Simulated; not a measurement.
## GdN: single-point calculation

System: GdN (P4/nmm, 4 atoms in the cell).
Method: DFT PBE+U, scalar-relativistic, plane waves, PAW, Ueff = 6 eV on Gd f, spin-polarised.

The structure was built on a prototype by a generator; it need not be a known phase. It belongs to a series of runs on one base structure; here: coarse mesh, to find the state of the open shells. Figures and captions count atoms from 1; the log counts them from 0 in places.

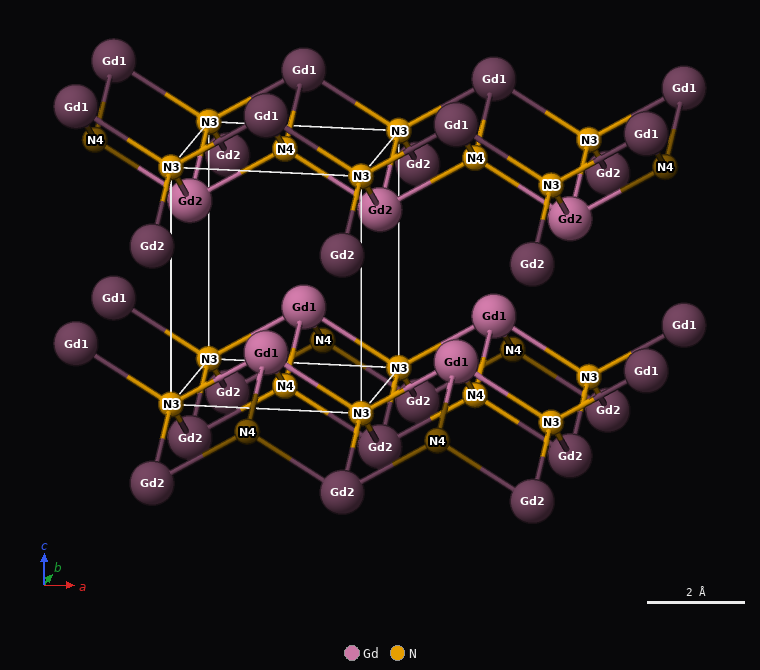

*The input geometry (ball-and-stick view of the cell of the calculation, repeated 2 × 1 × 1, seen slightly off an axis; neighbours outside the cell are drawn fainter; atoms are numbered from 1 in the order of the input). An atom can appear more than once, as a periodic image.*

Near neighbours in the periodic cell (some may lie outside the picture): Gd has 4 N at 2.35 Å; N has 4 Gd at 2.35 Å.

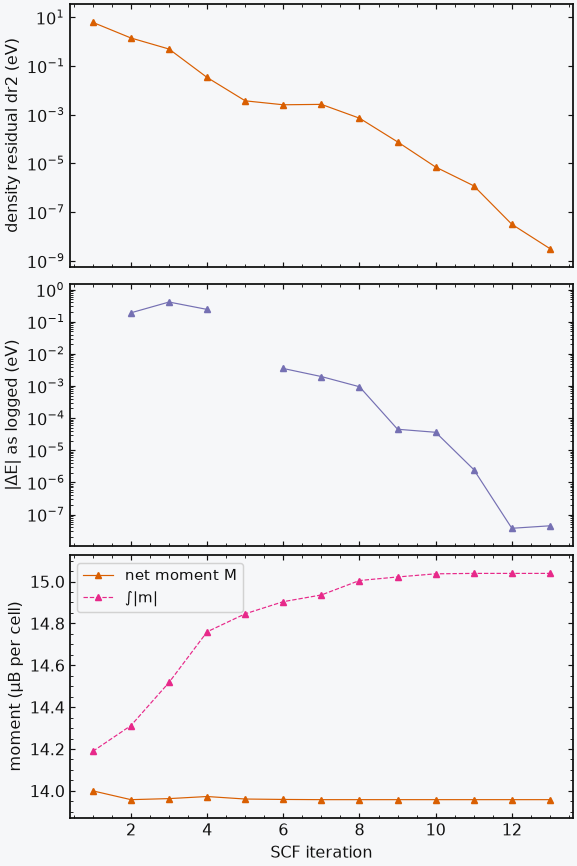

*Convergence of the self-consistent field: density residual dr2, size of the energy change and magnetic moment against the SCF iteration.*

The residual falls almost steadily, with no more than small rises. The net moment stays at 14.0 μB per cell.

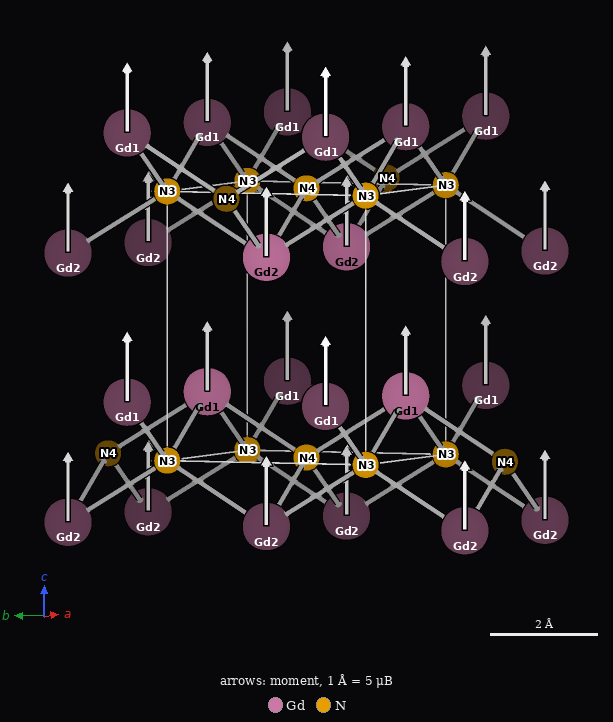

*Magnetic moments of the sites as white arrows (ball-and-stick view of the cell of the calculation, seen at an oblique angle; neighbours outside the cell are drawn fainter; atoms are numbered from 1 in the order of the input); small moments hardly show. The run is collinear, so the axis drawn is arbitrary.*

Site moments: Gd1, Gd2 (6.90 μB); N3, N4 (−0.26 μB). They are counted near the atoms and needn't add up to the moment of the cell.

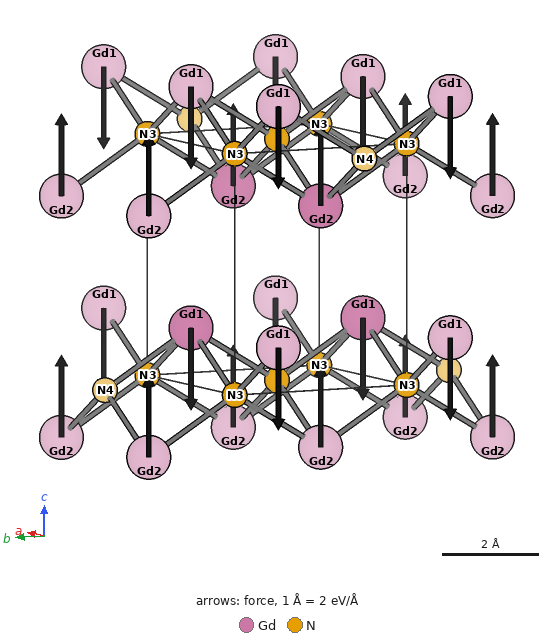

*Forces on the atoms as black arrows (ball-and-stick view of the cell of the calculation, seen at an oblique angle; neighbours outside the cell are drawn fainter; atoms are numbered from 1 in the order of the input).*

The largest act on Gd1, Gd2 (3.50 eV/Å). The geometry is not a stationary point of this energy.

The input that produced these results follows, with the program's output.

**Input file**
```yaml
crystal:
  lattice:
    - [4.0327182031, 0.0, 0.0]
    - [0.0, 4.0327182031, 0.0]
    - [0.0, 0.0, 5.0815606143]
  atoms:
    - { symbol: Gd, position: [0.5, 0.0, 0.2368], spin: 7.0 }
    - { symbol: Gd, position: [0.0, 0.5, 0.7632], spin: 7.0 }
    - { symbol: "N", position: [0.0, 0.0, 0.0] }
    - { symbol: "N", position: [0.5, 0.5, 0.0] }
basis:
  ecutwfc: 420
  ecutrho_ratio: 4
kpoints:
  mp_grid: { grid: [4, 4, 3] }
hamiltonian:
  xc: pbe
  hubbard: { sites: [{ species: Gd, l: f, u_eff: 6.0 }] }
scf:
  occupations: { method: gaussian, width: 0.05 }
output:
  forces: true
  stress: true
  eigenvalues: true
  populations: true
  hubbard: { sites: [{ species: Gd, l: f }] }
magnetization:
  spin_polarized: true
```

Run as:
```bash
dft run input.yaml --threads 2 --pin off --max-ram 2662MiB --backend cpu --events-out ev --progress --plain --runs-dir out
```

**The program's output**
```
Gd: projections on atomic orbitals take those of the free atom [Kr 4d10] 4f7 5s2 5p6 5d1 6s2, of charge +0.00 (hamiltonian.pseudopotentials.projection_atoms); the dataset's partial waves leave at most 2.5e-4 of an orbital's norm unspanned inside its sphere
N: projections on atomic orbitals take those of the free atom [He] 2s2 2p3, of charge +0.00 (hamiltonian.pseudopotentials.projection_atoms); the dataset's partial waves leave at most 9.3e-9 of an orbital's norm unspanned inside its sphere
Engine: dft, aarch64-unknown-linux-gnu
Pseudopotentials: kind: paw
Pseudopotential: Gd, paw, valence charge 18, recommended cutoff 420 eV (normal), Gd.paw
Pseudopotential: N, paw, valence charge 5, recommended cutoff 420 eV (normal), N.paw
Functional definition: PBE
  parameter kappa = 0.804
  parameter beta = 0.06672455060314922
  exchange = pbe_x(kappa = kappa, mu = beta*pi^2/3)
  correlation = pbe_c(beta = beta)
Crystal: 4 atoms, lattice volume = 82.640 Å³
Basis set: ecut = 420 eV, 1617 PW (Γ), exchange–correlation on 54×54×72 points (8 copies of the dense FFT grid, shifted against one another)
Bands: 36, of which v1, the nominal top of the filled ones, is band 23 counted from 1 (22 counted from 0)
Symmetry: 16 space group operations
Space group: P4/nmm (ITA 129), of the structure as read, at distance tolerance 4.4e-5 Å
Magnetic group: BNS 129.411 (UNI 1071), of the structure as read, at distance tolerance 4.4e-5 Å
k-points: 12 of 48
Non-local potential: Gd, projectors of the file, l = 0: 3, l = 1: 2, l = 2: 2, l = 3: 3
Non-local potential: N, projectors of the file, l = 0: 2, l = 1: 2, l = 2: 1
PAW form: soft (Blöchl's): semilocal exchange-correlation on the pseudo side does not see the compensation charge
PAW one-centre angular grid: Gd, 590 points (default); XC on 64 Gauss nodes
PAW one-centre angular grid: N, 110 points (default); XC on 64 Gauss nodes
Initial density: superposition of atomic densities (chi_scale 0.1, normalization cell, long waves kept (reshape's long-wave potential 0.03 eV rms))
Starting moments: Σ|m| = 14 μB on 2 of 4 sites
Initial wavefunctions: pseudopotential atomic-orbital guess
Functional: x = pbe(κ = 0.804, μ = 0.2195149727645171), c = pbe(β = 0.06672455060314922)
SCF iter   1: F=—  HF=-19434.396851 eV  |F-HF|=—  |Δ(HF+E_count)|=         —  Δρ=5.03e-2 (↑3.41e-2 ↓5.03e-2)  dr2=6.22e0  dr2_m=7.11e-1  M=14.000 μB ∫|m|=14.189 μB  β_m=0.30  ethr=3.10e-3  ⟨swp⟩=5.8  Hψ=3047  notcnv=0  defer=1
Mixer restart at iter 1: flushing history
preconditioner: auto → Resta (q_TF=auto, 2.474 Å⁻¹)  ε∞=5.0  [insulator: Δε(μ)=0.276 eV  Ē_g=13.239 eV  σ=0.050 eV  W_gap=0.75  n_scr=20 (ndim 8)  ℏωp=26.5 eV  f_vac=0.000  D(μ)=0.75/eV (n_scr^D=2)  ε∞_Penn≈5.0]
spin=Collinear: Resta preconditioning applied to the charge; magnetization (m = ρ↑ − ρ↓) channel mixes plain (no charge-response kernel on spin).
SCF iter   2: F=—  HF=-19434.207056 eV  |F-HF|=—  |Δ(HF+E_count)|=   1.90e-1  Δρ=3.40e-2 (↑2.39e-2 ↓3.40e-2)  dr2=1.42e0  dr2_m=3.90e-1  M=13.958 μB ∫|m|=14.312 μB  β_m=0.49  ethr=3.10e-3  ⟨swp⟩=2.7  Hψ=1497  notcnv=0  defer=51
SCF iter   3: F=—  HF=-19434.617763 eV  |F-HF|=—  |Δ(HF+E_count)|=   4.11e-1  Δρ=1.84e-2 (↑7.50e-3 ↓1.84e-2)  dr2=4.99e-1  dr2_m=7.74e-2  M=13.963 μB ∫|m|=14.518 μB  β_m=0.55  ethr=3.08e-3  ⟨swp⟩=2.8  Hψ=1261  notcnv=0  defer=49
SCF iter   4: F=—  HF=-19434.860127 eV  |F-HF|=—  |Δ(HF+E_count)|=   2.42e-1  Δρ=4.55e-3 (↑4.55e-3 ↓2.05e-3)  dr2=3.39e-2  dr2_m=4.87e-3  M=13.973 μB ∫|m|=14.760 μB  β_m=0.64  ethr=1.08e-3  ⟨swp⟩=3.2  Hψ=1597  notcnv=0  defer=49
SCF iter   5: F=—  HF=-19434.870770 eV  |F-HF|=—  |Δ(HF+E_count)|=         —  Δρ=2.46e-3 (↑1.82e-3 ↓2.46e-3)  dr2=3.72e-3  dr2_m=2.62e-3  M=13.961 μB ∫|m|=14.846 μB  β_m=0.64  ethr=7.37e-5  ⟨swp⟩=2.9  Hψ=1624  notcnv=0  defer=46
Mixer restart at iter 5: flushing history
SCF iter   6: F=—  HF=-19434.874277 eV  |F-HF|=—  |Δ(HF+E_count)|=   3.51e-3  Δρ=2.02e-3 (↑2.02e-3 ↓9.01e-4)  dr2=2.56e-3  dr2_m=1.50e-3  M=13.959 μB ∫|m|=14.904 μB  β_m=0.78  ethr=8.09e-6  ⟨swp⟩=2.3  Hψ=1591  notcnv=0  defer=43
SCF iter   7: F=—  HF=-19434.876247 eV  |F-HF|=—  |Δ(HF+E_count)|=   1.97e-3  Δρ=1.57e-3 (↑3.15e-4 ↓1.57e-3)  dr2=2.66e-3  dr2_m=5.27e-4  M=13.958 μB ∫|m|=14.936 μB  β_m=0.80  ethr=5.57e-6  ⟨swp⟩=2.0  Hψ=1440  notcnv=0  defer=43
SCF iter   8: F=—  HF=-19434.877196 eV  |F-HF|=—  |Δ(HF+E_count)|=   9.49e-4  Δρ=7.26e-4 (↑7.26e-4 ↓1.02e-4)  dr2=7.20e-4  dr2_m=1.20e-4  M=13.958 μB ∫|m|=15.005 μB  β_m=0.73  ethr=5.57e-6  ⟨swp⟩=2.0  Hψ=1242  notcnv=0  defer=43
SCF iter   9: F=—  HF=-19434.877241 eV  |F-HF|=—  |Δ(HF+E_count)|=   4.51e-5  Δρ=2.55e-4 (↑2.55e-4 ↓1.23e-4)  dr2=7.65e-5  dr2_m=2.11e-5  M=13.958 μB ∫|m|=15.022 μB  β_m=0.81  ethr=1.57e-6  ⟨swp⟩=2.0  Hψ=1392  notcnv=0  defer=43
SCF iter  10: F=—  HF=-19434.877277 eV  |F-HF|=—  |Δ(HF+E_count)|=   3.63e-5  Δρ=5.40e-5 (↑5.40e-5 ↓2.89e-5)  dr2=7.07e-6  dr2_m=5.57e-7  M=13.958 μB ∫|m|=15.037 μB  β_m=0.91  ethr=1.66e-7  ⟨swp⟩=2.7  Hψ=1404  notcnv=0  defer=43
SCF iter  11: F=—  HF=-19434.877280 eV  |F-HF|=—  |Δ(HF+E_count)|=   2.51e-6  Δρ=1.33e-5 (↑1.33e-5 ↓1.14e-5)  dr2=1.20e-6  dr2_m=9.23e-9  M=13.958 μB ∫|m|=15.039 μB  β_m=0.95  ethr=1.54e-8  ⟨swp⟩=2.0  Hψ=1363  notcnv=0  defer=43
SCF iter  12: F=—  HF=-19434.877280 eV  |F-HF|=—  |Δ(HF+E_count)|=   3.73e-8  Δρ=4.72e-6 (↑2.47e-6 ↓4.72e-6)  dr2=3.15e-8  dr2_m=4.98e-9  M=13.958 μB ∫|m|=15.039 μB  β_m=0.98  ethr=2.60e-9  ⟨swp⟩=2.2  Hψ=1189  notcnv=0  defer=43
SCF iter  13: F=-19434.877280 eV  HF=-19434.877280 eV  |F-HF|=1.06e-9  |Δ(HF+E_count)|=   4.46e-8  Δρ=1.44e-6 (↑1.44e-6 ↓7.66e-7)  dr2=3.15e-9  dr2_m=5.76e-10  M=13.958 μB ∫|m|=15.039 μB  ethr=6.84e-11  ⟨swp⟩=9.4  Hψ=3515  notcnv=0
SCF 1 converged in 13 iterations: F = -19434.877280 eV  dr2 = 3.15e-9
  greatest PAW one-centre occupation: 0.999 electrons in one spin orbital (limit 2), on the Gd atom at site 1 (counted from 0), in its partial waves of l = 0
SCF converged after 13 iterations
Magnetization: 13.9583 μB (29.9792 up, 16.0208 down)
Absolute magnetization: 15.0386 μB (∫|ρ↑−ρ↓|, with the PAW one-centre terms)
Spin contamination: 0.2643 ħ² per cell (⟨S²⟩ above its minimum at these occupations)
Per-site moments (μB) at R_I (Å): [(6.895405808788706, 0.968599499996405), (6.895405808788704, 0.968599499996405), (-0.25856141895081347, 0.968599499996405), (-0.25856141895081347, 0.968599499996405)]
Free energy (F): -19434.877280 eV
Harris-Foulkes:  -19434.877280 eV  (|F-HF|=1.06e-9)
Internal energy: -19434.873970 eV  (E = F + TS)
E sigma→0 (E₀):  -19434.875625 eV
Entropy (-TS):   -0.003310 eV (-0.828 meV/atom)
Fermi energy:    10.787530 eV
--- Per-component energies (eV) ---
  E_band       = -102.785521
  E_kinetic    = 1064.392661
  E_local      = -4985.301026  (includes V_loc(G=0)·N_el)
  E_nonlocal   = 663.623244
  E_hartree    = 2047.845570
  E_xc         = -588.070185
  E_vxc        = -660.237054  (∫ρ·V_xc dr)
  E_hubbard    = 0.333100  (on-site DFT+U / exact-exchange correction)
  E_vhub       = -41.542519  (the Hubbard potential's part of the band-sum identity)
  E_paw        = -13148.344896  (= ΣΔE_a)
  E_vpaw       = -239.411137  (= ΣTr[D̂ρ^β])
  E_aug_tail   = 0.000180  (compensation charges beyond the density's cutoff)
  E_ewald      = -4489.352617
  E_smearing   = -0.003310  (= −TS)
  E_closure    = 0.000000  (closes the sum)
  Σ components = -19434.877280   (vs F -19434.877280, Δ=0.00e0)
--- Forces (eV/Å), atoms counted from 1 ---
  atom   1  Gd     0.00000000     0.00000000    -3.49906484
  atom   2  Gd     0.00000000     0.00000000     3.49906484
  atom   3  N     -0.00000000     0.00000000    -0.00000000
  atom   4  N      0.00000000     0.00000000    -0.00000000
  max |Σ_I F_I| component: 1.11e-16 eV/Å
--- Stress (GPa, compression-positive) ---
        0.859666       0.000000       0.000000
        0.000000       0.859666       0.000000
        0.000000       0.000000     -16.152020
  P = ⅓ Tr σ = -4.8109 GPa (-48.109 kbar)
--- Band table (eV; the first three rows and the last of 24) ---
  k-point 0 ↑: bands = ["-33.8402", "-33.7932", "-11.6747", "-11.2643", "-11.2643", "-11.1733", "-11.0430", "-11.0430", "-1.9050", "-1.2697", "3.4357", "3.4422", "3.4422", "3.4631", "3.4692", "3.4692", "3.5010", "3.5295", "3.5567", "3.5601", "3.5601", "3.5628", "3.5628", "3.6477", "7.1131", "7.8806", "7.8806", "8.3217", "9.1648", "10.7975", "10.7975", "13.4386", "13.7606", "14.2363", "14.4694", "14.4694"]
  k-point 1 ↑: bands = ["-33.8305", "-33.8029", "-11.5953", "-11.2808", "-11.2195", "-11.2195", "-11.0886", "-11.0886", "-1.7911", "-1.2582", "3.4353", "3.4561", "3.4561", "3.4765", "3.4765", "3.4850", "3.4968", "3.4981", "3.5335", "3.5424", "3.5424", "3.5609", "3.5609", "3.7045", "6.5870", "7.9355", "7.9355", "7.9552", "10.3603", "10.4633", "10.4633", "13.1383", "14.1611", "14.7892", "14.7892", "14.8772"]
  k-point 2 ↑: bands = ["-33.8304", "-33.7972", "-11.6105", "-11.3697", "-11.2261", "-11.2131", "-11.1754", "-11.0694", "-1.6215", "-1.1821", "3.4260", "3.4435", "3.4522", "3.4662", "3.4713", "3.4718", "3.4936", "3.5227", "3.5340", "3.5357", "3.5443", "3.5652", "3.5707", "3.6311", "7.6207", "8.1288", "8.3374", "8.4792", "8.8161", "9.9634", "11.4885", "11.5927", "13.7058", "13.8367", "14.4131", "14.5833"]
  k-point 11 ↓: bands = ["-30.6977", "-30.6977", "-9.5079", "-9.5079", "-9.1310", "-9.1310", "-8.9796", "-8.9796", "-0.9368", "-0.9368", "7.4317", "7.4317", "9.6875", "9.6875", "10.1942", "10.1942", "11.8170", "11.8170", "12.5260", "12.5260", "14.6664", "14.6664", "14.7235", "14.7235", "14.7550", "14.7550", "14.8064", "14.8064", "14.8437", "14.8437", "14.9851", "14.9851", "15.0267", "15.0267", "16.0572", "16.0572"]
Occupation matrices written to [file]
--- Löwdin populations: 4 sites ---
  site symbol       q [e]    m [muB]
     0     Gd     17.4132     7.2636
     1     Gd     17.4132     7.2636
     2      N      5.5409    -0.2947
     3      N      5.5409    -0.2947
  spilling = 0.001995 (of n_electrons = 46.000000)
--- Occupation matrices: 2 shells (run DFT+U table (all-electron-ortho-atomic); ε = 9.62e-5) ---
  Gd0 f_4F: site group C4v (4mm)
  Gd0 f_4F up     Tr n = 6.9894  λ = 0.997 0.998 0.999 0.999 0.999 0.999 0.999  [z(x2-y2) 1.00 B1(1.00) | z3 1.00 A1(1.00) | 3× xyz 0.33 E(0.67) | 2× xz2 0.45 E(1.00)]
  Gd0 f_4F dn     Tr n = 0.0454  λ = 0.002 0.003 0.004 0.004 0.009 0.009 0.014  [z3 1.00 A1(1.00) | xyz 1.00 B2(1.00) | 2× xz2 0.48 E(1.00) | 2× x(x2-3y2) 0.48 E(1.00) | z(x2-y2) 1.00 B1(1.00)]
  Gd1 f_4F: site group C4v (4mm)
  Gd1 f_4F up     Tr n = 6.9894  λ = 0.997 0.998 0.999 0.999 0.999 0.999 0.999  [z(x2-y2) 1.00 B1(1.00) | z3 1.00 A1(1.00) | 3× xyz 0.33 E(0.67) | 2× xz2 0.45 E(1.00)]
  Gd1 f_4F dn     Tr n = 0.0454  λ = 0.002 0.003 0.004 0.004 0.009 0.009 0.014  [z3 1.00 A1(1.00) | xyz 1.00 B2(1.00) | 2× xz2 0.48 E(1.00) | 2× x(x2-3y2) 0.48 E(1.00) | z(x2-y2) 1.00 B1(1.00)]
  Tr n, λ and their labels are of the run-group-symmetrised matrices; stabiliser: 16 of 32 elements of G0×{1,Θ} (closed), max defect 2.7e-15 at τ = 2.0e-5
```

**File populations.tsv**
```
# site	symbol	l	j	q_up	q_dn
# orbitals = lowdin
# n_electrons = 46.000000
# spilling = 0.001995
# projection_atom_Gd: [Kr 4d10] 4f7 5s2 5p6 5d1 6s2
# projection_atom_N: [He] 2s2 2p3
0	Gd	0_5S	-	0.983493	0.985460
0	Gd	0_6S	-	0.285279	0.214218
0	Gd	1_5P	-	2.975364	2.965695
0	Gd	2_5D	-	1.101317	0.852583
0	Gd	3_4F	-	6.992948	0.056864
1	Gd	0_5S	-	0.983493	0.985460
1	Gd	0_6S	-	0.285279	0.214218
1	Gd	1_5P	-	2.975364	2.965695
1	Gd	2_5D	-	1.101317	0.852583
1	Gd	3_4F	-	6.992948	0.056864
2	N	0_2S	-	0.785221	0.789060
2	N	1_2P	-	1.837857	2.128757
3	N	0_2S	-	0.785221	0.789060
3	N	1_2P	-	1.837857	2.128757
```

**Key numbers**

| quantity | value |
| --- | --- |
| outcome | converged |
| space group (tolerance 0.01 Å) | P4/nmm (129) |
| electrons treated | 46 |
| free energy | −19434.8773 eV |
| Fermi energy | 10.788 eV |
| gap on the k-point mesh | none (metallic) |
| net moment of the cell | 13.96 μB |
| integrated absolute moment | 15.04 μB |
| pressure | −4.81 GPa |
| largest force (length of the vector) | 3.499 eV/Å |
| hardware | 2 threads of Arm Neoverse V2, 24 GiB of memory available, shared host |
| wall time | 4.7 s (CPU time 8.5 s) |
| peak memory | 0.43 GiB |

**Notes**

DFT+U on an f shell has many self-consistent states, and spin–orbit coupling is left out here.
